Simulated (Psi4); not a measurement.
C$_{2}$H$_{3}$BF$_{2}$: single-point calculation (part 1 of 2)

- system: C$_{2}$H$_{3}$BF$_{2}$
- method: MP2/def2-TZVPP, RHF (Psi4 1.11)

The geometry comes from this level: PBE0-D4/def2-TZVP.

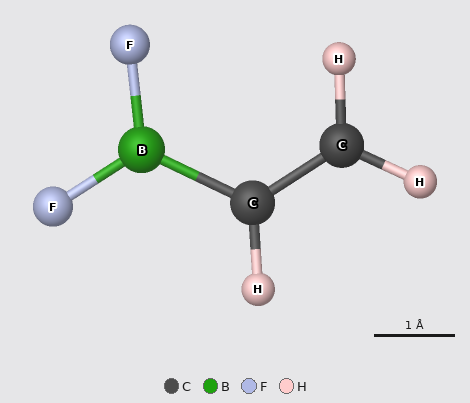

**Figure 1.** The input geometry (ball-and-stick view, seen on its broad side).

Input (calc.dat):
```
memory 1600 MB

molecule {
  0 1
  C     -0.090200     0.508200     1.143200
  C     -0.498400    -0.201000     0.091700
  B      0.393400    -0.387700    -1.153700
  F     -0.010600    -1.091300    -2.197900
  F      1.601400     0.147200    -1.232700
  H     -0.707600     0.647200     2.025200
  H      0.887900     0.979500     1.156900
  H     -1.483600    -0.659200     0.111300
  symmetry c1
}

set globals {
  basis def2-TZVPP
  scf_type df
  num_frozen_docc 5
  basis_guess true
}

energy_value = energy("mp2")
print_variables()
```

Launched with:
```bash
psi4 -i calc.dat -o calc.out -n 1
```

The program's output:
```
Psi4 1.11 release

  //>>>>>>>>>>>>>>>>>>>>>>>>>>>>>>>>>>>//
  //    Guess SCF, def2-sv_p_ Basis    //
  //<<<<<<<<<<<<<<<<<<<<<<<<<<<<<<<<<<<//

   => Loading Basis Set <=

    Name: DEF2-SV_P_
    Role: ORBITAL
    Keyword: BASIS

         ---------------------------------------------------------
                           SCF Castup computation
         ---------------------------------------------------------
                                   SCF
                              RHF Reference
                        1 Threads,   1525 MiB Core
         ---------------------------------------------------------

  ==> Geometry <==

    Molecular point group: c1
    Full point group: C1

    Geometry (in Angstrom), charge = 0, multiplicity = 1:

       Center              X                  Y                   Z               Mass
    ------------   -----------------  -----------------  -----------------  -----------------
         C           -0.434500465428     0.738942137868     1.928938671630    12.000000000000
         C           -0.842700465428     0.029742137868     0.877438671630    12.000000000000
         B            0.049099534572    -0.156957862132    -0.367961328370    11.009305360000
         F           -0.354900465428    -0.860557862132    -1.412161328370    18.998403162730
         F            1.257099534572     0.377942137868    -0.446961328370    18.998403162730
         H           -1.051900465428     0.877942137868     2.810938671630     1.007825032230
         H            0.543599534572     1.210242137868     1.942638671630     1.007825032230
         H           -1.827900465428    -0.428457862132     0.897038671630     1.007825032230

  Running in c1 symmetry.

  Rotational constants: A =      0.32164  B =      0.12840  C =      0.09177 [cm^-1]
  Rotational constants: A =   9642.67426  B =   3849.22960  C =   2751.04741 [MHz]
  Nuclear repulsion =  151.342949548620112

  Charge       = 0
  Multiplicity = 1
  Electrons    = 38
  Nalpha       = 19
  Nbeta        = 19

  ==> Algorithm <==

  SCF Algorithm Type is DF.
  DIIS enabled.
  MOM disabled.
  Fractional occupation disabled.
  Guess Type is SAD.
  Energy threshold   = 1.00e-08
  Density threshold  = 1.00e-08
  Integral threshold = 1.00e-12

  ==> Primary Basis <==

  Basis Set: DEF2-SV_P_
    Blend: DEF2-SV_P_
    Number of shells: 36
    Number of basis functions: 76
    Number of Cartesian functions: 81
    Spherical Harmonics?: true
    Max angular momentum: 2

   => Loading Basis Set <=

    Name: (DEF2-SV_P_ AUX)
    Role: JKFIT
    Keyword: DF_BASIS_SCF

  ==> Integral Setup <==

  DFHelper Memory: AOs need 0.021 GiB; user supplied 1.118 GiB.
  SCF_SUBTYPE=INCORE selected. In-core MEM_DF algorithm will be used.
  Using in-core AOs.

  ==> MemDFJK: Density-Fitted J/K Matrices <==

    J tasked:                   Yes
    K tasked:                   Yes
    wK tasked:                   No
    Memory [MiB]:              1144
    Algorithm:                 Core
    Schwarz Cutoff:           1E-12
    Mask sparsity (%):       0.9695
    Fitting Condition:        1E-10

   => Auxiliary Basis Set <=

  Basis Set: (DEF2-SV_P_ AUX)
    Blend: DEF2-UNIVERSAL-JKFIT
    Number of shells: 143
    Number of basis functions: 433
    Number of Cartesian functions: 513
    Spherical Harmonics?: true
    Max angular momentum: 4

  Minimum eigenvalue in the overlap matrix is 3.6106178878E-03.
  Reciprocal condition number of the overlap matrix is 6.8078009126E-04.
    Using symmetric orthogonalization.

  ==> Pre-Iterations <==

  SCF Guess: Superposition of Atomic Densities via on-the-fly atomic UHF (no occupation information).

   -------------------------
    Irrep   Nso     Nmo
   -------------------------
     A         76      76
   -------------------------
    Total      76      76
   -------------------------

  ==> Iterations <==

                           Total Energy        Delta E     RMS |[F,P]|

   @DF-RHF iter SAD:  -299.78868274971262   -2.99789e+02   0.00000e+00
   @DF-RHF iter   1:  -300.82651471241053   -1.03783e+00   5.76817e-03 DIIS/ADIIS
   @DF-RHF iter   2:  -300.90148384189700   -7.49691e-02   2.82504e-03 DIIS/ADIIS
   @DF-RHF iter   3:  -300.91768234794694   -1.61985e-02   4.23800e-04 DIIS/ADIIS
   @DF-RHF iter   4:  -300.91834612596728   -6.63778e-04   1.32670e-04 DIIS/ADIIS
   @DF-RHF iter   5:  -300.91840509529783   -5.89693e-05   2.20010e-05 DIIS
   @DF-RHF iter   6:  -300.91840746477340   -2.36948e-06   6.20472e-06 DIIS
   @DF-RHF iter   7:  -300.91840762731886   -1.62545e-07   2.11166e-06 DIIS
   @DF-RHF iter   8:  -300.91840764356078   -1.62419e-08   3.95515e-07 DIIS
   @DF-RHF iter   9:  -300.91840764472130   -1.16052e-09   9.82257e-08 DIIS
   @DF-RHF iter  10:  -300.91840764478280   -6.15046e-11   3.66831e-08 DIIS
   @DF-RHF iter  11:  -300.91840764478980   -6.99174e-12   1.50442e-08 DIIS
   @DF-RHF iter  12:  -300.91840764479110   -1.30740e-12   5.19222e-09 DIIS
  Energy and wave function converged.

  ==> Post-Iterations <==

    Orbital Energies [Eh]
    ---------------------

    Doubly Occupied:

       1A    -26.299622     2A    -26.298587     3A    -11.266692
       4A    -11.231225     5A     -7.718396     6A     -1.613788
       7A     -1.580405     8A     -1.051022     9A     -0.830858
      10A     -0.794762    11A     -0.757791    12A     -0.720920
      13A     -0.708955    14A     -0.655715    15A     -0.654121
      16A     -0.633503    17A     -0.591700    18A     -0.508474
      19A     -0.407035

    Virtual:

      20A      0.091460    21A      0.194000    22A      0.216852
      23A      0.224392    24A      0.244049    25A      0.285680
      26A      0.327506    27A      0.357140    28A      0.458430
      29A      0.458829    30A      0.547313    31A      0.616692
      32A      0.648849    33A      0.701219    34A      0.717632
      35A      0.734933    36A      0.826421    37A      0.855310
      38A      0.887821    39A      0.908248    40A      0.949341
      41A      0.974116    42A      1.088409    43A      1.257336
      44A      1.280528    45A      1.317221    46A      1.397554
      47A      1.519186    48A      1.521795    49A      1.619922
      50A      1.643851    51A      1.651498    52A      1.684017
      53A      1.744862    54A      1.807996    55A      1.870927
      56A      1.892396    57A      2.011712    58A      2.119794
      59A      2.210108    60A      2.273495    61A      2.281751
      62A      2.423767    63A      2.600312    64A      2.696908
      65A      3.005304    66A      3.069833    67A      3.425001
      68A      3.438893    69A      3.442173    70A      3.485295
      71A      3.664055    72A      3.696773    73A      3.793284
      74A      4.097097    75A      4.230886    76A      4.283128

    Final Occupation by Irrep:
              A
    DOCC [    19 ]
    NA   [    19 ]
    NB   [    19 ]

  @DF-RHF Final Energy:  -300.91840764479110

   => Energetics <=

    Nuclear Repulsion Energy =            151.3429495486201120
    One-Electron Energy =                -715.8755727308182486
    Two-Electron Energy =                 263.6142155374070057
    Total Energy =                       -300.9184076447911025

Computation Completed

  //>>>>>>>>>>>>>>>>>>>>>>>>>>>>>>>>>>>//
  //                SCF                //
  //<<<<<<<<<<<<<<<<<<<<<<<<<<<<<<<<<<<//

   => Loading Basis Set <=

    Name: DEF2-TZVPP
    Role: ORBITAL
    Keyword: BASIS

         ---------------------------------------------------------
                                   SCF
                              RHF Reference
                        1 Threads,   1525 MiB Core
         ---------------------------------------------------------

  ==> Geometry <==

    Molecular point group: c1
    Full point group: C1

    Geometry (in Angstrom), charge = 0, multiplicity = 1:

       Center              X                  Y                   Z               Mass
    ------------   -----------------  -----------------  -----------------  -----------------
         C           -0.434500465428     0.738942137868     1.928938671630    12.000000000000
         C           -0.842700465428     0.029742137868     0.877438671630    12.000000000000
         B            0.049099534572    -0.156957862132    -0.367961328370    11.009305360000
         F           -0.354900465428    -0.860557862132    -1.412161328370    18.998403162730
         F            1.257099534572     0.377942137868    -0.446961328370    18.998403162730
         H           -1.051900465428     0.877942137868     2.810938671630     1.007825032230
         H            0.543599534572     1.210242137868     1.942638671630     1.007825032230
         H           -1.827900465428    -0.428457862132     0.897038671630     1.007825032230

  Running in c1 symmetry.

  Rotational constants: A =      0.32164  B =      0.12840  C =      0.09177 [cm^-1]
  Rotational constants: A =   9642.67426  B =   3849.22960  C =   2751.04741 [MHz]
  Nuclear repulsion =  151.342949548620112

  Charge       = 0
  Multiplicity = 1
  Electrons    = 38
  Nalpha       = 19
  Nbeta        = 19

  ==> Algorithm <==

  SCF Algorithm Type is DF.
  DIIS enabled.
  MOM disabled.
  Fractional occupation disabled.
  Guess Type is SAD.
  Energy threshold   = 1.00e-08
  Density threshold  = 1.00e-08
  Integral threshold = 1.00e-12

  ==> Primary Basis <==

  Basis Set: DEF2-TZVPP
    Blend: DEF2-TZVPP
    Number of shells: 73
    Number of basis functions: 197
    Number of Cartesian functions: 225
    Spherical Harmonics?: true
    Max angular momentum: 3

   => Loading Basis Set <=

    Name: (DEF2-TZVPP AUX)
    Role: JKFIT
    Keyword: DF_BASIS_SCF

  Computing basis projection from DEF2-SV_P_ to DEF2-TZVPP

  ==> Integral Setup <==

  DFHelper Memory: AOs need 0.128 GiB; user supplied 1.118 GiB.
  SCF_SUBTYPE=INCORE selected. In-core MEM_DF algorithm will be used.
  Using in-core AOs.

  ==> MemDFJK: Density-Fitted J/K Matrices <==

    J tasked:                   Yes
    K tasked:                   Yes
    wK tasked:                   No
    Memory [MiB]:              1144
    Algorithm:                 Core
    Schwarz Cutoff:           1E-12
    Mask sparsity (%):       4.9782
    Fitting Condition:        1E-10

   => Auxiliary Basis Set <=

  Basis Set: (DEF2-TZVPP AUX)
    Blend: DEF2-UNIVERSAL-JKFIT
    Number of shells: 143
    Number of basis functions: 433
    Number of Cartesian functions: 513
    Spherical Harmonics?: true
    Max angular momentum: 4

  Minimum eigenvalue in the overlap matrix is 1.3601654875E-04.
  Reciprocal condition number of the overlap matrix is 1.7058082416E-05.
    Using symmetric orthogonalization.

  ==> Pre-Iterations <==

  SCF Guess: Orbitals guess was supplied from a previous computation.

   -------------------------
    Irrep   Nso     Nmo
   -------------------------
     A        197     197
   -------------------------
    Total     197     197
   -------------------------

  ==> Iterations <==

                           Total Energy        Delta E     RMS |[F,P]|
```

The Psi4 run behind this (8 atoms in its input) took 3.3 s on one thread of Intel Xeon 6975P-C (Granite Rapids). The host was shared with other jobs, which can slow a run.
